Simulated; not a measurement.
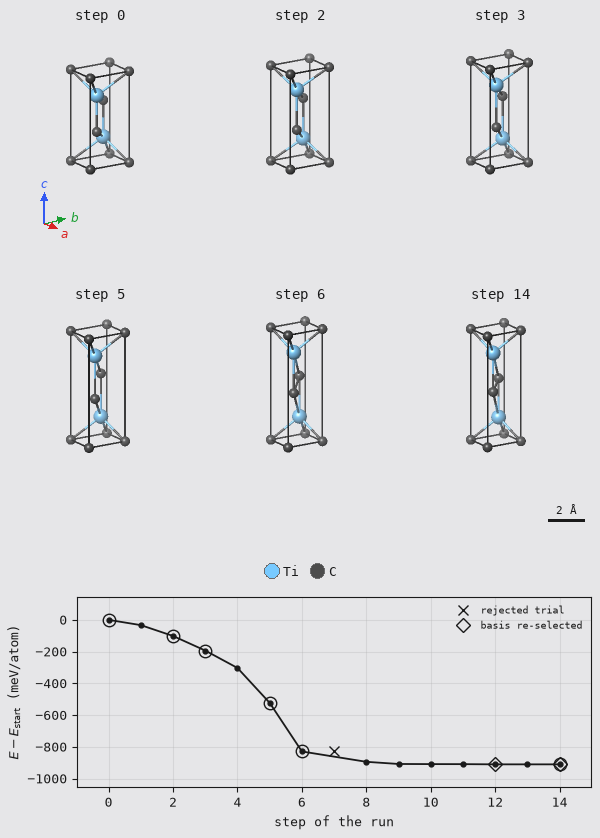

Frames of a relaxation of solid Ti2C3 (built on the A-type sesquioxide_164 type) (coarse preliminary run), marked on the history of the run. A ball-and-stick model of the cell of the calculation, seen slightly off an axis.

Case: A-type sesquioxide type (P-3m1, No. 164).

All numbers below come from DFT r2SCAN, scalar-relativistic, plane waves, PAW.

The input:
```yaml
crystal:
  lattice:
    - [3.349206113, 0.0, 0.0]
    - [-1.6746030565, 2.9004975764, 0.0]
    - [0.0, 0.0, 5.2108206784]
  atoms:
    - { symbol: Ti, position: [0.3333333333, 0.6666666667, 0.245] }
    - { symbol: Ti, position: [0.6666666667, 0.3333333333, 0.755] }
    - { symbol: C, position: [0.0, 0.0, 0.0] }
    - { symbol: C, position: [0.3333333333, 0.6666666667, 0.645] }
    - { symbol: C, position: [0.6666666667, 0.3333333333, 0.355] }
basis:
  ecutwfc: 500
kpoints:
  mp_grid: { grid: [6, 6, 4] }
hamiltonian:
  xc: r2scan
scf:
  occupations: { method: gaussian, width: 0.1 }
  lower_state_search: "off"
output:
  forces: true
  stress: true
  eigenvalues: true
relax:
  adjacent_minimum: "off"
  f_tol: 0.04
  max_steps: 70
  cell: { stress_tol: 0.4 }
```

Launched with:
```bash
dft run input.yaml --threads 1 --pin off --max-ram 2560MiB --backend cpu --events-out ev --progress --plain --runs-dir out
```

Q: What happens along the run?

A: The largest moves relative to the cell, 0.66 Å, are those of C4 and C5. C5 goes along +c. By element the largest moves are C 0.66 Å, Ti 0.35 Å. The volume changes by −10.7 %, with a = b 3.349 → 2.872 Å (−14.2 %), c 5.211 → 6.330 Å (+21.5 %). Near-neighbour distances that change, for instance: C4–C5 2.454 → 1.738 Å, Ti1–Ti1 3.349 → 2.872 Å, Ti1–C5 2.017 → 2.375 Å, Ti1–Ti2 3.203 → 2.923 Å. Among the angles between lasting bonds that change: Ti2–C4–Ti2 112.3° → 74.4°, Ti1–C4–Ti2 106.5° → 135.7°, Ti1–C3–Ti2 87.4° → 91.0°. The space group stays P-3m1 (No. 164). Over 11 accepted moves (14 points after the start) the energy falls by 910 meV per atom. Largest force component: 1.8 eV/Å at the start, 0.0027 eV/Å at the end. The pressure goes from 8.67 to −0.02 GPa. The line search rejected the trial step at point 7 of the run, counted from 0. The SCF was repeated twice at an unchanged geometry on a basis and grid sized afresh for the cell, which shifted the energy by 1.3 meV per atom at most. Cost: 110 s on 1 thread of Intel(R) Xeon(R) Platinum 8259CL CPU @ 2.50GHz (Skylake/Cascade Lake), with other jobs on the host, peak memory 0.53 GiB. Energy changes below include the shifts from bases selected anew. From step 0 to 2: Ti atoms move most (0.15 Å), volume +4.3 %, energy −101 meV per atom. From step 2 to 3: Ti atoms move most (0.06 Å), volume +1.2 %, energy −91.9 meV per atom. From step 3 to 5: C atoms move most (0.22 Å), volume −2.6 %, energy −330 meV per atom. From step 5 to 6: C atoms move most (0.24 Å), volume −6.5 %, energy −306 meV per atom. From step 6 to 14: C atoms move most (0.10 Å), volume −7.1 %, energy −81.2 meV per atom.
